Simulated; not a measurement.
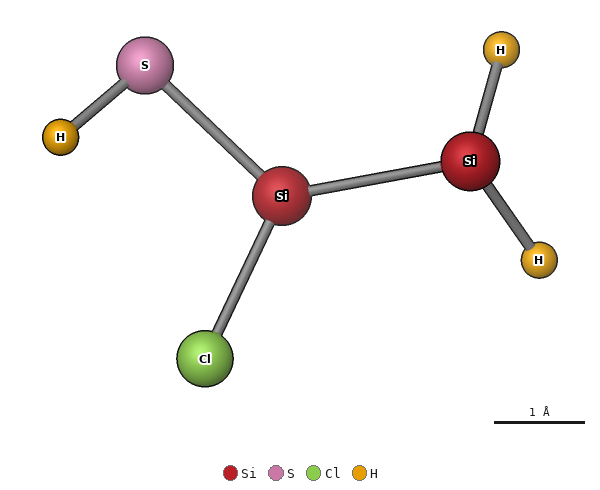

The input geometry (ball-and-stick view, seen at a tilt). Bond lengths as drawn: Cl–Si 2.06 Å, H–S 1.34 Å, H–Si 1.49 Å, Si–Si 2.23 Å and S–Si 2.12 Å.

Nudged elastic band of Si2H3SCl

The run: nudged elastic band of Si2H3SCl. Method and program: RKS BHLYP/def2-SVP.

It belongs to a series of runs on one base structure; here: band between the two ends.

Output:
```
Engine: dft, aarch64-unknown-linux-gnu
Functional definition: BHLYP
  parameter a = 0.5
  exchange = (1 - a)*b88_x + a*exact_x
  correlation = lyp_c
859 factors; integrals over basis functions are off by at most 3.0e-4 eV
mean field evaluation 1: about -39148.9837 eV, gradient 1.6e1 eV
mean field evaluation 2: about -39148.9747 eV, gradient 1.6e1 eV
mean field evaluation 4: about -39149.9392 eV, gradient 7.6e-1 eV
mean field evaluation 8: about -39149.9423 eV, gradient 1.3e-2 eV
mean field -39149.94231217 eV, -1438.7338431883 hartree, gradient 2.3e-5 eV, S^2 0.000000; 0 other end points of the search recorded, 0 dependent functions left out
the calculation of the forces begins
reference -39149.94247895 eV, -1438.7338493173 hartree; 32, 32 occupied and 55, 55 virtual orbitals, 859 factors
860 factors; integrals over basis functions are off by at most 3.2e-4 eV
mean field evaluation 16: about -39149.0196 eV, gradient 1.6e1 eV
mean field -39149.97123500 eV, -1438.7349060828 hartree, gradient 5.1e-6 eV, S^2 0.000000; 0 other end points of the search recorded, 0 dependent functions left out
[... from here on the field's lines of each further geometry are left out, up to the last ...]
NEB iter   1: max|band force component| = 1.338e0 eV/Å  barrier→ = 0.3476 eV  barrier← = 0.3765 eV  Δτ_max = 0.1990 Å  (174 SCF iters)
NEB iter   2: max|band force component| = 5.667e-1 eV/Å  barrier→ = 0.2210 eV  barrier← = 0.2499 eV  Δτ_max = 0.0921 Å  (140 SCF iters)
NEB iter   3: max|band force component| = 2.427e-1 eV/Å  barrier→ = 0.1724 eV  barrier← = 0.2013 eV  CI = image 3  Δτ_max = 0.1795 Å  (126 SCF iters)
NEB iter   4: max|band force component| = 1.200e-1 eV/Å  barrier→ = 0.1542 eV  barrier← = 0.1831 eV  CI = image 3  Δτ_max = 0.0408 Å  (135 SCF iters)
NEB iter   5: max|band force component| = 6.809e-2 eV/Å  barrier→ = 0.1509 eV  barrier← = 0.1798 eV  CI = image 3  Δτ_max = 0.0151 Å  (125 SCF iters)
the calculation of the forces begins
reference -39149.93986616 eV, -1438.7337532989 hartree; 32, 32 occupied and 55, 55 virtual orbitals, 859 factors
859 factors; integrals over basis functions are off by at most 7.0e-4 eV
mean field evaluation 320: about -39148.9632 eV, gradient 1.5e1 eV
mean field -39149.79175584 eV, -1438.7283103450 hartree, gradient 1.4e-5 eV, S^2 0.000000; 1 other end points of the search recorded, 0 dependent functions left out
the calculation of the forces begins
reference -39149.79192102 eV, -1438.7283164154 hartree; 32, 32 occupied and 55, 55 virtual orbitals, 859 factors
NEB iter   6: max|band force component| = 2.147e-2 eV/Å  barrier→ = 0.1506 eV  barrier← = 0.1795 eV  CI = image 3  Δτ_max = 0.0000 Å  (250 SCF iters)
```

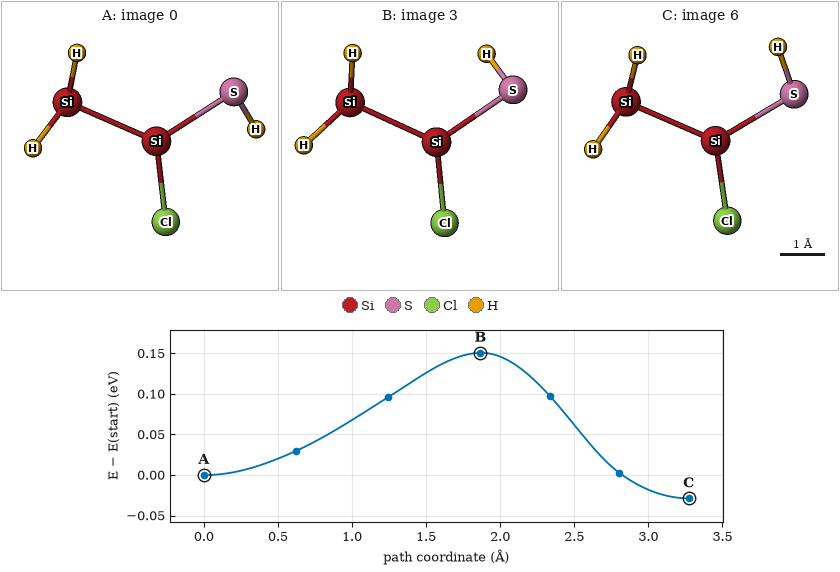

Images of the last band (counted from 0; ball-and-stick, seen at a tilt) above the energy along the path; the line is a cubic interpolation that uses the forces. The highest image is number 3, 0.151 eV above the start and 0.179 eV above the end (the climbing image); the end lies 0.029 eV below the start. The path is 3.27 Å long. The band converged in 6 iterations.

```
Total energy: -39149.79192102 eV, -1438.7283164154 hartree
Atom 0 at    -0.390496     1.356091    -0.467988 Å, force     0.000607     0.014030    -0.007266 eV/Å
Atom 1 at    -0.310872    -0.747165     0.102126 Å, force     0.002473    -0.018318     0.019099 eV/Å
Atom 2 at     1.244935    -1.512301     1.359691 Å, force     0.015105     0.017298    -0.015199 eV/Å
Atom 3 at    -0.961644    -2.203971    -1.204414 Å, force     0.000799    -0.000174    -0.007227 eV/Å
Atom 4 at    -1.596509     1.709530    -1.249655 Å, force     0.001698     0.000507     0.004215 eV/Å
Atom 5 at    -0.216143     2.234441     0.711662 Å, force    -0.000941    -0.000141    -0.003902 eV/Å
Atom 6 at     2.230719    -0.836624     0.748577 Å, force    -0.019742    -0.013202     0.010280 eV/Å
Dipole moment:     0.171222     0.185440     0.017295 e Å
this run last wrote the band of iteration 6 to [file]
```

The last band as extended XYZ (Å, eV, eV/Å):
```
7
Properties=species:S:1:pos:R:3:forces:R:3 image=0 energy=-39149.94231
Si   -0.6360    1.6324   -0.3931    0.0000   0.0033   0.0006
Si   -0.0392   -0.4740    0.0164    0.0040  -0.0065  -0.0016
S     1.5716   -1.0382    1.2815    0.0054  -0.0072  -0.0030
Cl   -0.2038   -1.8994   -1.4665   -0.0018  -0.0012  -0.0015
H    -2.0391    1.5390   -0.8866   -0.0003   0.0000   0.0000
H    -0.6802    2.2634    0.9575   -0.0011   0.0019   0.0003
H     2.0267   -2.0232    0.4909   -0.0063   0.0097   0.0053
7
Properties=species:S:1:pos:R:3:forces:R:3 image=1 energy=-39149.91265
Si   -0.5824    1.5042   -0.3957   -0.0038   0.0231  -0.0092
Si   -0.1848   -0.6074    0.0749    0.0114   0.0022   0.0061
S     1.3894   -1.1493    1.3984    0.0096   0.0236  -0.0012
Cl   -0.4106   -2.0476   -1.3854    0.0304   0.0146   0.0029
H    -1.9139    1.6959   -1.0212   -0.0193  -0.0076   0.0108
H    -0.4926    2.2817    0.8664   -0.0125   0.0095  -0.0057
H     2.1948   -1.6776    0.4626   -0.0159  -0.0653  -0.0037
7
Properties=species:S:1:pos:R:3:forces:R:3 image=2 energy=-39149.84640
Si   -0.5130    1.3992   -0.3960   -0.0145   0.0213   0.0016
Si   -0.2808   -0.7063    0.1047   -0.0006  -0.0103   0.0159
S     1.2788   -1.2943    1.4359   -0.0074   0.0487   0.0296
Cl   -0.6908   -2.1518   -1.3107    0.0447   0.0133  -0.0044
H    -1.7292    1.7489   -1.1620   -0.0159   0.0062   0.0029
H    -0.3366    2.2608    0.7948   -0.0134   0.0107  -0.0080
H     2.2717   -1.2564    0.5333    0.0071  -0.0899  -0.0375
7
Properties=species:S:1:pos:R:3:forces:R:3 image=3 energy=-39149.79176
Si   -0.3905    1.3561   -0.4680    0.0006   0.0140  -0.0073
Si   -0.3109   -0.7472    0.1021    0.0025  -0.0183   0.0191
S     1.2449   -1.5123    1.3597    0.0151   0.0173  -0.0152
Cl   -0.9616   -2.2040   -1.2044    0.0008  -0.0002  -0.0072
H    -1.5965    1.7095   -1.2497    0.0017   0.0005   0.0042
H    -0.2161    2.2344    0.7117   -0.0009  -0.0001  -0.0039
H     2.2307   -0.8366    0.7486   -0.0197  -0.0132   0.0103
7
Properties=species:S:1:pos:R:3:forces:R:3 image=4 energy=-39149.84497
Si   -0.2555    1.3721   -0.6109    0.0456   0.0104  -0.0488
Si   -0.2967   -0.7305    0.0708    0.0197  -0.0030  -0.0029
S     1.2359   -1.6450    1.2418    0.0277  -0.0567  -0.0991
Cl   -1.1193   -2.2231   -1.0834   -0.0532  -0.0067   0.0156
H    -1.5539    1.6612   -1.2724   -0.0126  -0.0183   0.0340
H    -0.1232    2.2141    0.6082    0.0146  -0.0172  -0.0054
H     2.1126   -0.6487    1.0459   -0.0418   0.0915   0.1067
7
Properties=species:S:1:pos:R:3:forces:R:3 image=5 energy=-39149.93970
Si   -0.1536    1.3771   -0.7797    0.0108   0.0052  -0.0360
Si   -0.2681   -0.7086    0.0204    0.0072   0.0126  -0.0165
S     1.2416   -1.6934    1.1363    0.0411  -0.0202  -0.0573
Cl   -1.2274   -2.2263   -0.9812   -0.0226  -0.0064   0.0038
H    -1.5450    1.6315   -1.2521   -0.0214  -0.0078   0.0392
H     0.0282    2.1850    0.4646    0.0323  -0.0163  -0.0179
H     1.9242   -0.5652    1.3915   -0.0474   0.0329   0.0848
7
Properties=species:S:1:pos:R:3:forces:R:3 image=6 energy=-39149.97123
Si   -0.4875    1.4447   -0.5536    0.0075   0.0039  -0.0048
Si   -0.0173   -0.7197   -0.2376    0.0022  -0.0037   0.0015
S     1.6196   -1.5035    0.8555   -0.0034  -0.0020  -0.0070
Cl   -0.3676   -2.1178   -1.7032    0.0000  -0.0011   0.0005
H    -1.9249    1.4229   -0.9520   -0.0049  -0.0012   0.0011
H    -0.4478    1.9710    0.8450   -0.0028   0.0016   0.0029
H     1.6255   -0.4976    1.7460    0.0013   0.0026   0.0059
```

This output came from the following input.

The input:
```yaml
crystal:
  periodic: [false, false, false]
  atoms:
    - { symbol: Si, position_ang: [-0.636044, 1.632369, -0.393126] }
    - { symbol: Si, position_ang: [-0.039203, -0.474008, 0.016388] }
    - { symbol: S, position_ang: [1.571623, -1.038154, 1.281454] }
    - { symbol: Cl, position_ang: [-0.203757, -1.89937, -1.466542] }
    - { symbol: H, position_ang: [-2.039071, 1.538972, -0.886612] }
    - { symbol: H, position_ang: [-0.680247, 2.263378, 0.957496] }
    - { symbol: H, position_ang: [2.02669, -2.023186, 0.490942] }
basis:
  gaussian: { orbitals: def2-SVP }
hamiltonian:
  xc: { name: BHLYP }
neb:
  order_check: false
  images: 5
  f_tol: 0.05
  max_iterations: 60
  initial_path: idpp
  final_atoms:
    - { symbol: Si, position_ang: [-0.4982093, 1.49027249, -0.40280338] }
    - { symbol: Si, position_ang: [-0.05449649, -0.69955604, -0.28701334] }
    - { symbol: S, position_ang: [1.6501227, -1.59119548, 0.60061188] }
    - { symbol: Cl, position_ang: [-0.56113859, -1.97818429, -1.81468141] }
    - { symbol: H, position_ang: [-1.96439207, 1.52337398, -0.6760099] }
    - { symbol: H, position_ang: [-0.32739959, 1.91000326, 1.02172591] }
    - { symbol: H, position_ang: [1.75550434, -0.65471293, 1.55817024] }
```

Command:
```bash
dft run input.yaml --threads 1 --pin off --max-ram 2048MiB --backend cpu --events-out ev --progress --plain --runs-dir out
```

Summary:

```tsv
quantity	value
outcome	converged
highest image above the start	0.151 eV
highest image above the end	0.179 eV
hardware	1 thread of Arm Neoverse V1, 24 GiB of memory available, shared host
wall time	2.1 min
peak memory	0.18 GiB
```

Remarks:

Whether the highest image is a saddle point, and of what order, was not checked.
